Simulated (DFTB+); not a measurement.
Geometry relaxation, with input and output: TiCl3F (part 1 of 2)

The run: geometry relaxation of TiCl3F, SMILES [F][Ti]([Cl])([Cl])[Cl]. Method and program: GFN1-xTB, R-SCC, dispersion built in (DFTB+ 25.1).

The geometry comes from this level: GFN2-xTB.

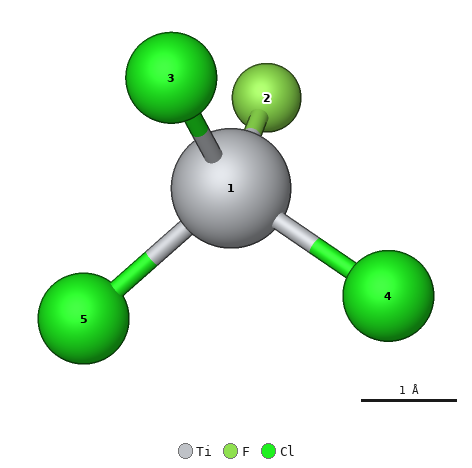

The input geometry (ball-and-stick view, seen at a tilt; atoms are numbered from 1 in the order of the input). Sticks mark near contacts. Bond lengths as drawn: Cl–Ti 2.11 Å and F–Ti 1.69 Å.

Key numbers

| quantity | value |
| --- | --- |
| outcome | converged |
| Mermin free energy | −19.370879 hartree |
| basis functions | 40 |
| largest force | 0.135 eV/Å |
| HOMO | −13.64 eV |
| LUMO | −10.61 eV |
| dipole moment | 0.44 D |
| hardware | 1 thread of AMD EPYC (Zen 3), 24 GiB of memory available, shared host |
| peak memory | 0.073 GiB |

Notes

Settings noted for this run: gtol. These settings are looser than, or depart from, a standard set-up, so the numbers are not reference values for this system.

The input (dftb_in.hsd)
```
Geometry = xyzFormat {
  <<< "mol.xyz"
}

Driver = GeometryOptimisation {
  Optimiser = Rational {}
  MaxSteps = 200
  Convergence = {
    GradElem = 0.003
  }
  AppendGeometries = Yes
}

Hamiltonian = xTB {
  Method = "GFN1-xTB"
  SCCTolerance = 1e-08
  Filling = Fermi {
    Temperature [Kelvin] = 300
  }
}

Analysis = {
  PrintForces = Yes
}

Options = {
  WriteResultsTag = Yes
}

ParserOptions = {
  ParserVersion = 14
}
```

File mol.xyz
```
5

Ti     0.000670    -0.001080     0.137250
F      0.008540    -0.014720     1.829960
Cl     1.952590     0.010010    -0.664880
Cl    -0.984990     1.696570    -0.637470
Cl    -0.976820    -1.690790    -0.664850
```

Launched with:
```bash
dftb+ > run.log
```

The program's output
```
|  DFTB+ development version (commit: a23bfb2)

Reading input file 'dftb_in.hsd'
Parser version: 14

--------------------------------------------------------------------------------

Processed input in HSD format written to 'dftb_pin.hsd'

Starting initialization...
--------------------------------------------------------------------------------
OpenMP threads:              1
Chosen random seed:          197420991
Current stacksize:           unlimited
Mode:                        Geometry optimisation relaxation
Self consistent charges:     Yes
SCC-tolerance:                 0.100000E-07
Max. scc iterations:                    100
Shell resolved Hubbard:      Yes
Spin polarisation:           No
Nr. of up electrons:            16.000000
Nr. of down electrons:          16.000000
Periodic boundaries:         No
Electronic solver:           Relatively robust
Mixer:                       Broyden mixer
Mixing parameter:                  0.200000
Nr. of chrg. vec. in memory:            100
Max. SCC-cycles:                        100
Max. nr. of geometry steps:             200
tblite library version:      0.3.0
-> parametrization:          GFN1-xTB
-> repulsion:                Yes
-> dispersion:               Yes
-> halogen bonding:          Yes
-> electrostatics:           Yes
   -> isotropic:             Yes
   -> anisotropic:           No
   -> third-order:           Yes
Electronic temperature:              0.950045E-03 H      0.258520E-01 eV
Initial charges:             Set automatically (system chrg:   0.000E+00)
Included shells:            Ti:  d, s, p
                             F:  s, p
                            Cl:  s, p, d
Extra options:
                             Mulliken analysis
                             Force calculation
Force type                   original

--------------------------------------------------------------------------------

***  Geometry step: 0

 iSCC Total electronic   Diff electronic      SCC error
    1   -0.18088935E+02    0.00000000E+00    0.16997230E+01
    2   -0.19379443E+02   -0.18088935E+02    0.89796074E+00
    3   -0.19398405E+02   -0.12905075E+01    0.81834613E+00
    4   -0.19244009E+02   -0.18962861E-01    0.62764749E+00
    5   -0.19363957E+02    0.15439653E+00    0.38044639E+00
    6   -0.19390575E+02   -0.11994801E+00    0.18609441E+00
    7   -0.19416707E+02   -0.26617856E-01    0.42971836E-01
    8   -0.19416076E+02   -0.26131824E-01    0.64821464E-01
    9   -0.19416781E+02    0.63090057E-03    0.16112680E-01
   10   -0.19416817E+02   -0.70541621E-03    0.93733383E-02
   11   -0.19416829E+02   -0.36323757E-04    0.43672659E-02
   12   -0.19416833E+02   -0.11354820E-04    0.29786945E-04
   13   -0.19416833E+02   -0.40674457E-05    0.64963481E-06
   14   -0.19416833E+02   -0.18182433E-09    0.15506918E-05
   15   -0.19416833E+02    0.47961635E-12    0.81546174E-07
   16   -0.19416833E+02   -0.49737992E-12    0.27527992E-07
   17   -0.19416833E+02    0.35527137E-14    0.48296418E-08

Total Energy:                      -19.3691434517 H         -527.0612 eV
Extrapolated to 0K:                -19.3691434517 H         -527.0612 eV
Total Mermin free energy:          -19.3691434517 H         -527.0612 eV
Force related energy:              -19.3691434517 H         -527.0612 eV

total energy  -1.9369143E+01 H       energy change -1.9369143E+01 H
gradient norm  2.2536865E-02 H/a0    max. gradient  1.3005166E-02 H/a0
step length    0.0000000E+00 a0      max. step      0.0000000E+00 a0

--------------------------------------------------------------------------------

***  Geometry step: 1

 iSCC Total electronic   Diff electronic      SCC error
    1   -0.19416589E+02    0.00000000E+00    0.10540277E-01
    2   -0.19416614E+02    0.24343469E-03    0.32820854E-02
    3   -0.19416619E+02   -0.24318332E-04    0.33058653E-02
    4   -0.19416620E+02   -0.53353491E-05    0.13912731E-02
    5   -0.19416620E+02   -0.12195579E-05    0.22404184E-03
    6   -0.19416620E+02   -0.76550545E-07    0.10688698E-03
    7   -0.19416620E+02   -0.19051356E-08    0.17074389E-05
    8   -0.19416620E+02   -0.96681063E-09    0.17632323E-06
    9   -0.19416620E+02   -0.22026825E-12    0.91397592E-07
   10   -0.19416620E+02   -0.71054274E-14    0.10675794E-08

Total Energy:                      -19.3695600694 H         -527.0725 eV
Extrapolated to 0K:                -19.3695600694 H         -527.0725 eV
Total Mermin free energy:          -19.3695600694 H         -527.0725 eV
Force related energy:              -19.3695600694 H         -527.0725 eV

total energy  -1.9369560E+01 H       energy change -4.1661770E-04 H
gradient norm  1.4632808E-02 H/a0    max. gradient  7.9812897E-03 H/a0
step length    2.2536865E-02 a0      max. step      1.3005166E-02 a0

--------------------------------------------------------------------------------

***  Geometry step: 2

 iSCC Total electronic   Diff electronic      SCC error
    1   -0.19415958E+02    0.00000000E+00    0.19465647E-01
    2   -0.19416033E+02    0.66219158E-03    0.58165399E-02
    3   -0.19416049E+02   -0.74633154E-04    0.64085498E-02
    4   -0.19416053E+02   -0.16269127E-04    0.26832433E-02
    5   -0.19416053E+02   -0.39990801E-05    0.35116413E-03
    6   -0.19416053E+02   -0.27749135E-06    0.30367717E-03
    7   -0.19416053E+02    0.13504575E-09    0.32062693E-05
    8   -0.19416053E+02   -0.74841502E-08    0.75346195E-06
    9   -0.19416053E+02   -0.76738615E-12    0.18525341E-06
   10   -0.19416053E+02   -0.14921397E-12    0.92147585E-08

Total Energy:                      -19.3698890625 H         -527.0815 eV
Extrapolated to 0K:                -19.3698890625 H         -527.0815 eV
Total Mermin free energy:          -19.3698890625 H         -527.0815 eV
Force related energy:              -19.3698890625 H         -527.0815 eV

total energy  -1.9369889E+01 H       energy change -3.2899307E-04 H
gradient norm  7.9050116E-03 H/a0    max. gradient  5.7372163E-03 H/a0
step length    4.2813716E-02 a0      max. step      2.3358973E-02 a0

--------------------------------------------------------------------------------

***  Geometry step: 3

 iSCC Total electronic   Diff electronic      SCC error
    1   -0.19415789E+02    0.00000000E+00    0.23635737E-02
    2   -0.19415789E+02    0.26427276E-03    0.95071631E-03
    3   -0.19415789E+02   -0.13653236E-06    0.91806099E-03
    4   -0.19415789E+02   -0.95865751E-08    0.69747999E-04
    5   -0.19415789E+02   -0.45650193E-07    0.41975836E-04
    6   -0.19415789E+02   -0.69958972E-09    0.13489848E-05
    7   -0.19415789E+02   -0.13195134E-09    0.46954064E-06
    8   -0.19415789E+02   -0.21316282E-12    0.16968281E-07
    9   -0.19415789E+02   -0.10658141E-13    0.23521198E-08

Total Energy:                      -19.3699510010 H         -527.0832 eV
Extrapolated to 0K:                -19.3699510010 H         -527.0832 eV
Total Mermin free energy:          -19.3699510010 H         -527.0832 eV
Force related energy:              -19.3699510010 H         -527.0832 eV

total energy  -1.9369951E+01 H       energy change -6.1938576E-05 H
gradient norm  7.6960693E-03 H/a0    max. gradient  5.8973460E-03 H/a0
step length    9.7807653E-03 a0      max. step      4.7254710E-03 a0

--------------------------------------------------------------------------------

***  Geometry step: 4

 iSCC Total electronic   Diff electronic      SCC error
    1   -0.19412241E+02    0.00000000E+00    0.24698995E-01
    2   -0.19412247E+02    0.35483381E-02    0.13547963E-01
    3   -0.19412248E+02   -0.59948368E-05    0.63724966E-02
    4   -0.19412251E+02   -0.12882417E-05    0.76302736E-03
    5   -0.19412251E+02   -0.26449676E-05    0.11324690E-03
    6   -0.19412251E+02   -0.30655364E-07    0.50559822E-04
    7   -0.19412251E+02   -0.45885002E-08    0.66225236E-05
    8   -0.19412251E+02   -0.64335026E-09    0.64599692E-06
    9   -0.19412251E+02   -0.25792701E-11    0.96118203E-07
   10   -0.19412251E+02   -0.42632564E-13    0.27157434E-08

Total Energy:                      -19.3704523565 H         -527.0968 eV
Extrapolated to 0K:                -19.3704523565 H         -527.0968 eV
Total Mermin free energy:          -19.3704523565 H         -527.0968 eV
Force related energy:              -19.3704523565 H         -527.0968 eV

total energy  -1.9370452E+01 H       energy change -5.0135541E-04 H
gradient norm  7.7779160E-03 H/a0    max. gradient  4.4378186E-03 H/a0
step length    1.3592791E-01 a0      max. step      6.0922500E-02 a0

--------------------------------------------------------------------------------

***  Geometry step: 5

 iSCC Total electronic   Diff electronic      SCC error
    1   -0.19412105E+02    0.00000000E+00    0.10811888E-02
    2   -0.19412105E+02    0.14624491E-03    0.14768279E-02
    3   -0.19412105E+02   -0.29956943E-06    0.10640033E-02
    4   -0.19412105E+02   -0.73628868E-07    0.20162275E-03
    5   -0.19412105E+02   -0.29102385E-07    0.78989663E-04
    6   -0.19412105E+02   -0.12535324E-08    0.21656866E-05
    7   -0.19412105E+02   -0.55313265E-09    0.22933732E-06
    8   -0.19412105E+02   -0.52580162E-12    0.27341343E-07
    9   -0.19412105E+02   -0.35527137E-14    0.38964814E-08

Total Energy:                      -19.3705269662 H         -527.0989 eV
Extrapolated to 0K:                -19.3705269662 H         -527.0989 eV
Total Mermin free energy:          -19.3705269662 H         -527.0989 eV
Force related energy:              -19.3705269662 H         -527.0989 eV

total energy  -1.9370527E+01 H       energy change -7.4609792E-05 H
gradient norm  7.8896580E-03 H/a0    max. gradient  4.9988435E-03 H/a0
step length    2.8329070E-02 a0      max. step      1.4474368E-02 a0

--------------------------------------------------------------------------------

***  Geometry step: 6
```

Run time: the DFTB+ run behind this (5 atoms in its input) needed 0.22 s of wall time on one thread of AMD EPYC 7B13 (Zen 3). The machine was shared with other jobs, which can slow a run.
